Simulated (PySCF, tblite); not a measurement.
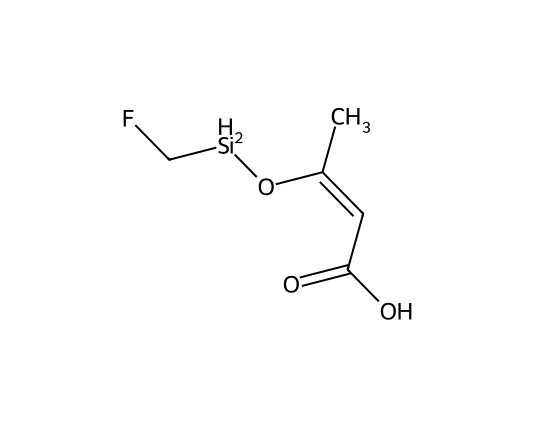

Write the SMILES.

C/C(=C/C(=O)O)O[SiH2]CF

What is the molecular formula?

C5H9FO3Si.

An optimisation with GFN2-xTB gave a structure of which point group?

C1. Other conformers may differ.

The parts below concern this one geometry. Atoms keep their numbers from picture to picture. The computed structure is the end point of a GFN2-xTB optimisation. A GFN2-xTB frequency run at this geometry shows a minimum.

## Geometry

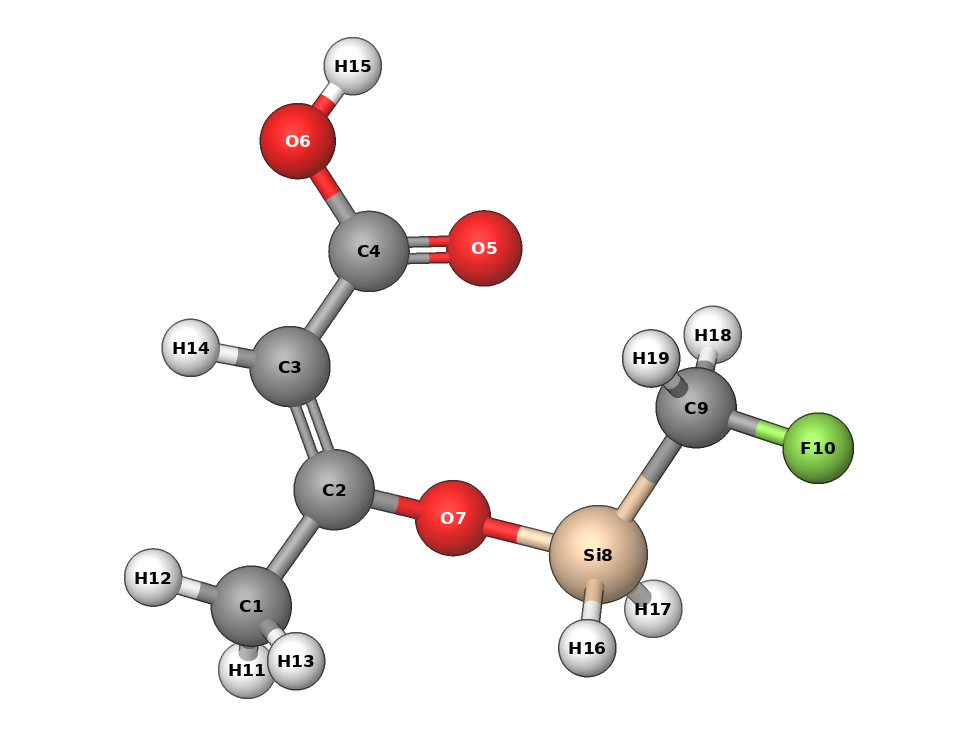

The atoms are numbered. A GFN2-xTB frequency run at this geometry shows a minimum.

What are the angles C1–C2–O7, C2–C1–H12, C2–C1–H13, C2–C3–C4, C2–O7–Si8, C3–C2–O7, C4–O6–H15, O7–Si8–C9, O7–Si8–H16, Si8–C9–H18, C9–Si8–H17, F10–C9–H18?

| angle | degrees |
| --- | --- |
| C1–C2–O7 | 114.5 |
| C2–C1–H12 | 111.4 |
| C2–C1–H13 | 109.2 |
| C2–C3–C4 | 123.9 |
| C2–O7–Si8 | 141.3 |
| C3–C2–O7 | 122.8 |
| C4–O6–H15 | 109.7 |
| O7–Si8–C9 | 114.1 |
| O7–Si8–H16 | 109.1 |
| Si8–C9–H18 | 112.5 |
| C9–Si8–H17 | 112.0 |
| F10–C9–H18 | 106.6 |

## Charges

The questions are on IAO charges. A GFN2-xTB frequency run at this geometry shows a minimum. Level of theory: PBE0/pcSseg-1, gas phase (PySCF 2.14.0).

Which atom carries the highest charge (most positive or least negative)?

Si8 (1.01 e).

And the lowest?

O7 (−0.56 e).

List the IAO charges.

```
atom  value (e)
  C1      −0.44
  C2       0.29
  C3      −0.31
  C4       0.52
  O5      −0.50
  O6      −0.49
  O7      −0.56
 Si8       1.01
  C9      −0.26
 F10      −0.33
 H11       0.17
 H12       0.16
 H13       0.16
 H14       0.17
 H15       0.37
 H16      −0.15
 H17      −0.13
 H18       0.17
 H19       0.15
```

## Bond orders

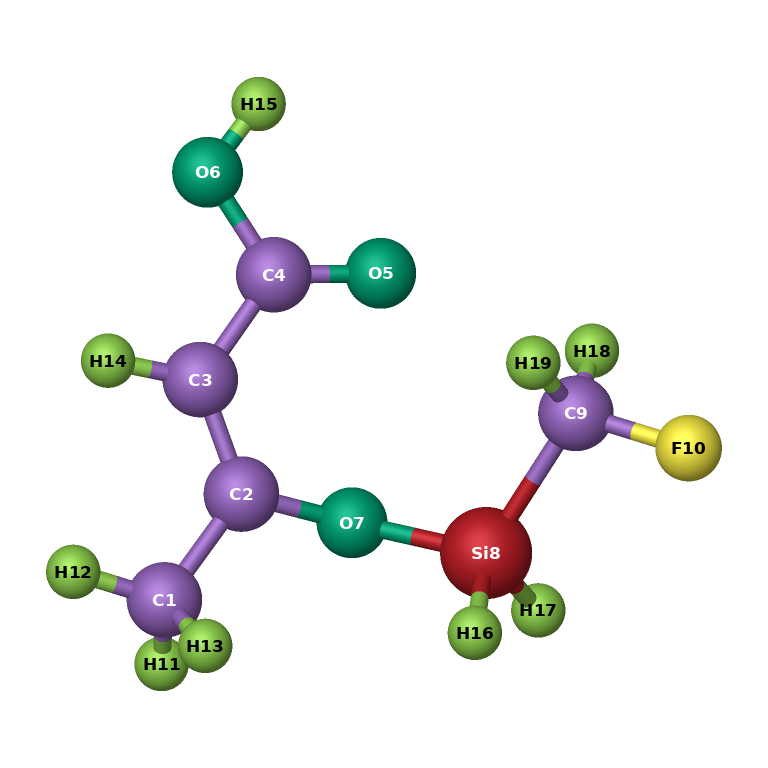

Every bond is drawn as one stick. A GFN2-xTB frequency run at this geometry shows a minimum. Method: PBE0/pcSseg-1 (PySCF 2.14.0).

Which bond between heavy atoms has the highest Mayer bond order?

C4–O5, 1.91, at a length of 1.209 Å.

List the Mayer bond orders of C1–C2, C2–C3, C2–O7, C3–C4, C4–O5, C4–O6, O7–Si8, Si8–C9, C9–F10 (bonds between heavy atoms, one of each equivalent set).

```tsv
bond	Mayer order	length (Å)
C1–C2	1.08	1.497
C2–C3	1.64	1.345
C2–O7	0.96	1.328
C3–C4	1.04	1.455
C4–O5	1.91	1.209
C4–O6	1.12	1.348
O7–Si8	0.87	1.625
Si8–C9	0.91	1.914
C9–F10	0.83	1.386
```

## Dipole moment

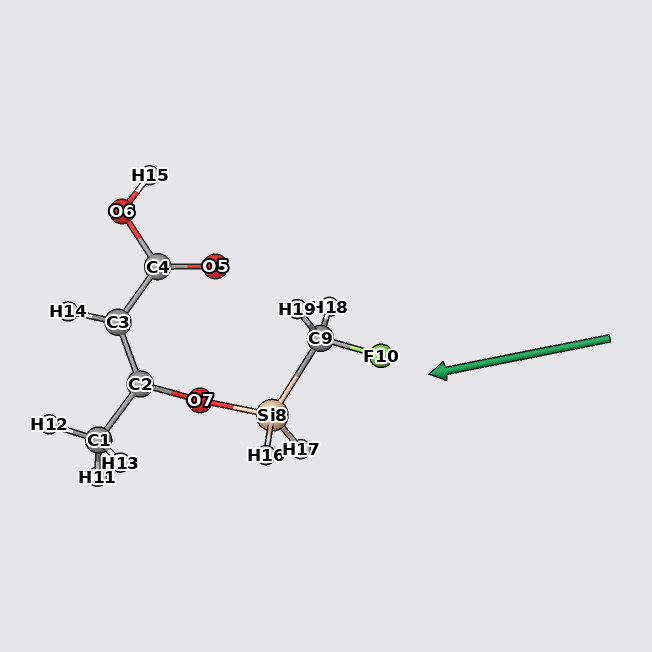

The arrow beside the molecule shows the direction of the dipole moment, from the negative to the positive end (its length means nothing). A GFN2-xTB frequency run at this geometry shows a minimum. Method: PBE0/pcSseg-1, gas phase (PySCF 2.14.0).

How large is the dipole moment?

3.11 D; it points from the side of F10 to the side of H12 (the outermost atoms at the two ends).

The geometry is semi-empirical. Around Si such bond lengths and angles can be off by a tenth of an ångström or more and by several degrees, and values that hang on the shape move with them.

Wall time with 19 atoms in the input: PBE0/pcSseg-1 NMR shielding in PySCF, 39 s, on one thread of Arm Neoverse V2. The hosts were shared with other jobs, which can slow a run.
